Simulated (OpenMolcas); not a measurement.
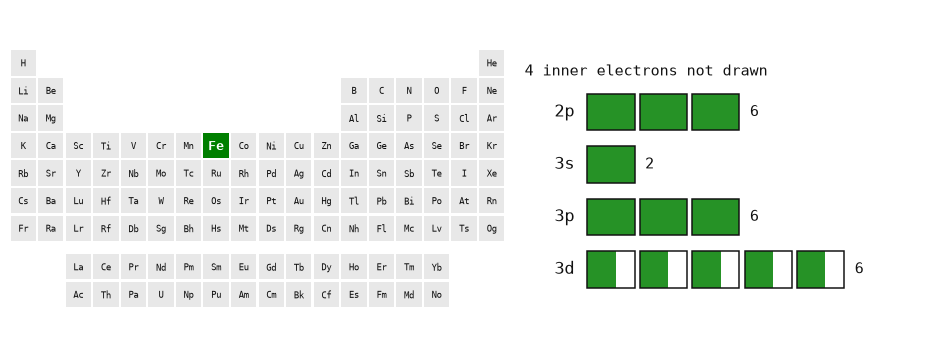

Figure 1. Left, the place of iron in the periodic table; right, the outer shells of the leading configuration of the lowest level: a box for each of the 2l + 1 orbitals, shaded by the share of the shell that is filled, with the electron count at the right.

Multiconfigurational calculation, with input and output: Fe²⁺ complex

System: Fe²⁺ with 6 ligands (Cl; tetragonal octahedron, 2.65 Å), neutralised by 6 outer point charges of +0.67 e, whose field is part of the energies.
Method: state-averaged SS-CASPT2, IPEA shift 0.25, imaginary shift 0.1 hartree, closed shells 3s 3p of the metal and the valence shells of the ligands correlated, active space 6 electrons in the shell 3d, basis ANO-RCC-VDZP on the metal and ANO-RCC-VDZP on the ligands, DKH2 scalar Hamiltonian, spin-orbit coupling by RASSI with atomic mean-field integrals (OpenMolcas).

## The input
```
&GATEWAY
Coord
7

Fe 0.0 0.0 0.0
Cl 2.650000 0.000000 0.000000
Cl 0.000000 2.650000 0.000000
Cl -2.650000 0.000000 0.000000
Cl 0.000000 -2.650000 0.000000
Cl 0.000000 0.000000 2.862000
Cl 0.000000 0.000000 -2.862000
Basis=Fe.ANO-RCC-VDZP,Cl.ANO-RCC-VDZP
Group=XYZ
NoMove
AngMom=0.0 0.0 0.0
AMFI
RICD
XField
3 Angstrom 0
5.250000 0.000000 0.000000 0.666667
0.000000 5.250000 0.000000 0.666667
0.000000 0.000000 5.462000 0.666667
&SEWARD
&RASSCF
FileOrb=start.orb
Symmetry=1
Spin=5
nActEl=6 0 0
Inactive=30 33
Ras2=5 0
CIRoot=5 5 1
SDav=5
CIMx=300
Iter=150 100
PrWF=0.3
OrbListing=Nothing
MaxOrb=0
LevShft=1.0
>>> COPY $Project.JobIph JOB001
&RASSCF
FileOrb=start.orb
Symmetry=1
Spin=3
nActEl=6 0 0
Inactive=30 33
Ras2=5 0
CIRoot=45 45 1
SDav=45
CIMx=300
Iter=150 100
PrWF=0.3
OrbListing=Nothing
MaxOrb=0
LevShft=1.0
>>> COPY $Project.JobIph JOB002
&RASSCF
FileOrb=start.orb
Symmetry=1
Spin=1
nActEl=6 0 0
Inactive=30 33
Ras2=5 0
CIRoot=50 50 1
SDav=50
CIMx=300
Iter=150 100
PrWF=0.3
OrbListing=Nothing
MaxOrb=0
LevShft=1.0
>>> COPY $Project.JobIph JOB003
&RASSI
NrOfJobIphs=3 5 45 50
1 2 3 4 5
1 2 3 4 5 6 7 8 9 10 11 12 13 14 15 16 17 18 19 20 21 22 23 24 25 26 27
28 29 30 31 32 33 34 35 36 37 38 39 40 41 42 43 44 45
1 2 3 4 5 6 7 8 9 10 11 12 13 14 15 16 17 18 19 20 21 22 23 24 25 26 27
28 29 30 31 32 33 34 35 36 37 38 39 40 41 42 43 44 45 46 47 48 49 50
IphNames
JOB001
JOB002
JOB003
EJob
SpinOrbit
DIPRint=1.0
SOCoupling=1000.0
Subsets=2
Property=9
'ANGMOM' 1 'ANGMOM' 2 'ANGMOM' 3 'MLTPL  1' 1 'MLTPL  1' 2 'MLTPL  1' 3
'AMFI' 1 'AMFI' 2 'AMFI' 3
SOProperty=3
'ANGMOM' 1 'ANGMOM' 2 'ANGMOM' 3
>>> COPY JOB001 $Project.JobIph
&CASPT2
Multistate=5 1 2 3 4 5
NoMult
Frozen=17 18
IPEA=0.25
Imaginary=0.1
MaxIter=60
WThr=0.0 0.3 0.05
PrWF=0.5
NoMix
>>> COPY JOB002 $Project.JobIph
&CASPT2
Multistate=45 1 2 3 4 5 6 7 8 9 10 11 12 13 14 15 16 17 18 19 20 21 22
23 24 25 26 27 28 29 30 31 32 33 34 35 36 37 38 39 40 41 42 43 44 45
NoMult
Frozen=17 18
IPEA=0.25
Imaginary=0.1
MaxIter=60
WThr=0.0 0.3 0.05
PrWF=0.5
NoMix
>>> COPY JOB003 $Project.JobIph
&CASPT2
Multistate=50 1 2 3 4 5 6 7 8 9 10 11 12 13 14 15 16 17 18 19 20 21 22
23 24 25 26 27 28 29 30 31 32 33 34 35 36 37 38 39 40 41 42 43 44 45 46
47 48 49 50
NoMult
Frozen=17 18
IPEA=0.25
Imaginary=0.1
MaxIter=60
WThr=0.0 0.3 0.05
PrWF=0.5
NoMix
```

The file start.orb holds starting orbitals from an earlier step. A driver script formed the levels outside the program, from RASSI's spin-orbit matrix and the CASPT2 energies (for multi-state variants, the effective Hamiltonian), averaged over the components of each term or state. The log and the time are those of the CASPT2 step.

Run as:
```bash
OMP_NUM_THREADS=1 MOLCAS_MEM=2457 MOLCAS_PROJECT=a pymolcas a.inp > a.log  # once for each step of the input, in one work folder
```

## Output (extracts)
```
--- CASPT2 ---
Orbital specifications:
      -----------------------

      Symmetry species                           1   2
                                                ag  au
      Frozen orbitals                           17  18
      Inactive orbitals                         13  15
      Active orbitals                            5   0
      Secondary orbitals                        34  40
      Deleted orbitals                           0   0
      Number of basis functions                 69  73
Type of calculation                        SS-CASPT2
      Fock operator                              state-specific
      IPEA shift                                 0.25
      Real shift                                 0.00
      Imaginary shift                            0.10
      The input orbitals will be transformed to quasi-canonical
Reference energy:       -4038.4612221982
      E2 (Non-variational):      -1.3126463674
      Shift correction:          -0.0020523383
      E2 (Variational):          -1.3146987057
      Total energy:           -4039.7759209039
      Residual norm:              0.0000009830
      Reference weight:           0.67755
      Contributions to the CASPT2 correlation energy
      Active & Virtual Only:         -0.1153933203
      One Inactive Excited:          -0.1914440368
      Two Inactive Excited:          -1.0058090103
Reference energy:       -4038.4612221982
      E2 (Non-variational):      -1.3126356305
      Shift correction:          -0.0020523087
      E2 (Variational):          -1.3146879392
      Total energy:           -4039.7759101375
      Residual norm:              0.0000009830
      Reference weight:           0.67755
      Contributions to the CASPT2 correlation energy
      Active & Virtual Only:         -0.1153825719
      One Inactive Excited:          -0.1914440484
      Two Inactive Excited:          -1.0058090103
::    CASPT2 Root  1     Total energy:  -4039.77592090
::    CASPT2 Root  2     Total energy:  -4039.77591014
::    CASPT2 Root  3     Total energy:  -4039.77454133
::    CASPT2 Root  4     Total energy:  -4039.76652877
::    CASPT2 Root  5     Total energy:  -4039.75922490
--- CASPT2 ---
Orbital specifications:
      -----------------------

      Symmetry species                           1   2
                                                ag  au
      Frozen orbitals                           17  18
      Inactive orbitals                         13  15
      Active orbitals                            5   0
      Secondary orbitals                        34  40
      Deleted orbitals                           0   0
      Number of basis functions                 69  73
Type of calculation                        SS-CASPT2
      Fock operator                              state-specific
      IPEA shift                                 0.25
      Real shift                                 0.00
      Imaginary shift                            0.10
      The input orbitals will be transformed to quasi-canonical
Reference energy:       -4038.3678024184
      E2 (Non-variational):      -1.3217295328
      Shift correction:          -0.0020677232
      E2 (Variational):          -1.3237972560
      Total energy:           -4039.6915996744
      Residual norm:              0.0000006770
      Reference weight:           0.67646
      Contributions to the CASPT2 correlation energy
      Active & Virtual Only:         -0.1157808813
      One Inactive Excited:          -0.1995632579
      Two Inactive Excited:          -1.0063853935
Reference energy:       -4038.3678024184
      E2 (Non-variational):      -1.3217295301
      Shift correction:          -0.0020677233
      E2 (Variational):          -1.3237972534
      Total energy:           -4039.6915996718
      Residual norm:              0.0000006770
      Reference weight:           0.67646
      Contributions to the CASPT2 correlation energy
      Active & Virtual Only:         -0.1157808854
      One Inactive Excited:          -0.1995632546
      Two Inactive Excited:          -1.0063853901
::    CASPT2 Root  1     Total energy:  -4039.69159967
::    CASPT2 Root  2     Total energy:  -4039.69159967
::    CASPT2 Root  3     Total energy:  -4039.68979728
::    CASPT2 Root  4     Total energy:  -4039.68857222
::    CASPT2 Root  5     Total energy:  -4039.68649061
::    CASPT2 Root  6     Total energy:  -4039.68649060
::    CASPT2 Root  7     Total energy:  -4039.68686700
::    CASPT2 Root  8     Total energy:  -4039.68181727
::    CASPT2 Root  9     Total energy:  -4039.68181728
::    CASPT2 Root 10     Total energy:  -4039.67869991
::    CASPT2 Root 11     Total energy:  -4039.67759606
::    CASPT2 Root 12     Total energy:  -4039.68286707
::    CASPT2 Root 13     Total energy:  -4039.68286707
::    CASPT2 Root 14     Total energy:  -4039.68487627
::    CASPT2 Root 15     Total energy:  -4039.67749907
::    CASPT2 Root 16     Total energy:  -4039.67316131
::    CASPT2 Root 17     Total energy:  -4039.67316131
::    CASPT2 Root 18     Total energy:  -4039.67214417
::    CASPT2 Root 19     Total energy:  -4039.67214417
::    CASPT2 Root 20     Total energy:  -4039.67156931
::    CASPT2 Root 21     Total energy:  -4039.66512888
::    CASPT2 Root 22     Total energy:  -4039.66744513
::    CASPT2 Root 23     Total energy:  -4039.66720908
::    CASPT2 Root 24     Total energy:  -4039.66720908
::    CASPT2 Root 25     Total energy:  -4039.66098941
::    CASPT2 Root 26     Total energy:  -4039.65700511
::    CASPT2 Root 27     Total energy:  -4039.65243003
::    CASPT2 Root 28     Total energy:  -4039.64943653
::    CASPT2 Root 29     Total energy:  -4039.64943654
::    CASPT2 Root 30     Total energy:  -4039.64987450
--- CASPT2 ---
Orbital specifications:
      -----------------------

      Symmetry species                           1   2
                                                ag  au
      Frozen orbitals                           17  18
      Inactive orbitals                         13  15
      Active orbitals                            5   0
      Secondary orbitals                        34  40
      Deleted orbitals                           0   0
      Number of basis functions                 69  73
Type of calculation                        SS-CASPT2
      Fock operator                              state-specific
      IPEA shift                                 0.25
      Real shift                                 0.00
      Imaginary shift                            0.10
      The input orbitals will be transformed to quasi-canonical
Reference energy:       -4038.3262758303
      E2 (Non-variational):      -1.3216400305
      Shift correction:          -0.0020408970
      E2 (Variational):          -1.3236809275
      Total energy:           -4039.6499567578
      Residual norm:              0.0000009378
      Reference weight:           0.67680
      Contributions to the CASPT2 correlation energy
      Active & Virtual Only:         -0.1139914732
      One Inactive Excited:          -0.1985263249
      Two Inactive Excited:          -1.0091222324
Reference energy:       -4038.3207261314
      E2 (Non-variational):      -1.3236860278
      Shift correction:          -0.0020402834
      E2 (Variational):          -1.3257263113
      Total energy:           -4039.6464524426
      Residual norm:              0.0000007020
      Reference weight:           0.67665
      Contributions to the CASPT2 correlation energy
      Active & Virtual Only:         -0.1145136815
      One Inactive Excited:          -0.2038987873
      Two Inactive Excited:          -1.0052735590
::    CASPT2 Root  1     Total energy:  -4039.64995676
::    CASPT2 Root  2     Total energy:  -4039.64645244
::    CASPT2 Root  3     Total energy:  -4039.64645204
::    CASPT2 Root  4     Total energy:  -4039.64313556
::    CASPT2 Root  5     Total energy:  -4039.64231960
::    CASPT2 Root  6     Total energy:  -4039.64178159
::    CASPT2 Root  7     Total energy:  -4039.64178160
::    CASPT2 Root  8     Total energy:  -4039.63905270
::    CASPT2 Root  9     Total energy:  -4039.63507587
::    CASPT2 Root 10     Total energy:  -4039.63771217
::    CASPT2 Root 11     Total energy:  -4039.63384164
::    CASPT2 Root 12     Total energy:  -4039.62960374
::    CASPT2 Root 13     Total energy:  -4039.62960374
::    CASPT2 Root 14     Total energy:  -4039.62288299
::    CASPT2 Root 15     Total energy:  -4039.63497021
::    CASPT2 Root 16     Total energy:  -4039.62492577
::    CASPT2 Root 17     Total energy:  -4039.62492577
::    CASPT2 Root 18     Total energy:  -4039.62543229
::    CASPT2 Root 19     Total energy:  -4039.62373802
::    CASPT2 Root 20     Total energy:  -4039.61997344
::    CASPT2 Root 21     Total energy:  -4039.61997344
::    CASPT2 Root 22     Total energy:  -4039.61872065
::    CASPT2 Root 23     Total energy:  -4039.61330469
::    CASPT2 Root 24     Total energy:  -4039.62239582
::    CASPT2 Root 25     Total energy:  -4039.61687392
::    CASPT2 Root 26     Total energy:  -4039.61687391
::    CASPT2 Root 27     Total energy:  -4039.60128666
::    CASPT2 Root 28     Total energy:  -4039.60127333
::    CASPT2 Root 29     Total energy:  -4039.58096488
::    CASPT2 Root 30     Total energy:  -4039.58096488
```

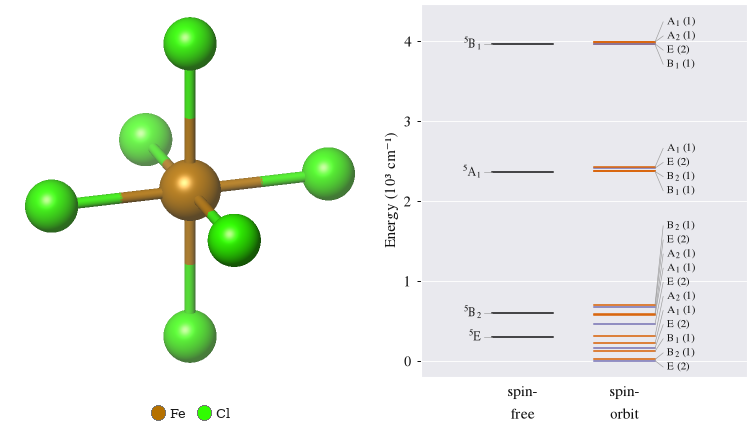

Figure 2. Fe²⁺ (3d⁶) with 6 ligands, Cl⁻, at 2.65 Å (arrangement: tetragonal octahedron, D4h), axial distortion 1.08, neutralised by outer point charges of +0.67 e, and its levels. Labels give the representation in O, Td, D4 or D3 as the site allows (double group for half-integer spin) where it could be assigned and, in brackets, the degeneracy; spin-free states, where drawn, share the zero of the spin-orbit levels. The ground level is E, doubly degenerate, 100 % from states of spin multiplicity 5. Its principal g values are 0.00, 0.00 and 8.73, easy-axis. The next level lies at 15 cm⁻¹ (B₂). The lowest spin-free state is ⁵E, from the free-ion D term; of the same spin there follow at 302 cm⁻¹ (⁵B₂), 2,060 cm⁻¹ (⁵A₁) and 3,660 cm⁻¹ (⁵B₁) above it.

## Key numbers

- outcome: converged
- energy of the lowest spin-free term: −4039.77592 hartree
- energy of the lowest spin-orbit level: −4039.77728 hartree
- CASPT2 correlation energy: −1.3147 hartree
- largest spread among components of a term: 2.4 cm⁻¹
- lowest reference weight: 0.657
- hardware: 1 thread of Arm Neoverse V1, 24 GiB of memory available, shared host
- wall time: 4.3 min
- peak memory: 0.18 GiB

## Notes

Limits: small active space favours high spin, ground spin may be wrong; with a single d shell and no ligand orbitals active, the ligand field and the g values of a late 3d ion can be well off; distances are set from ionic radii, not optimised.
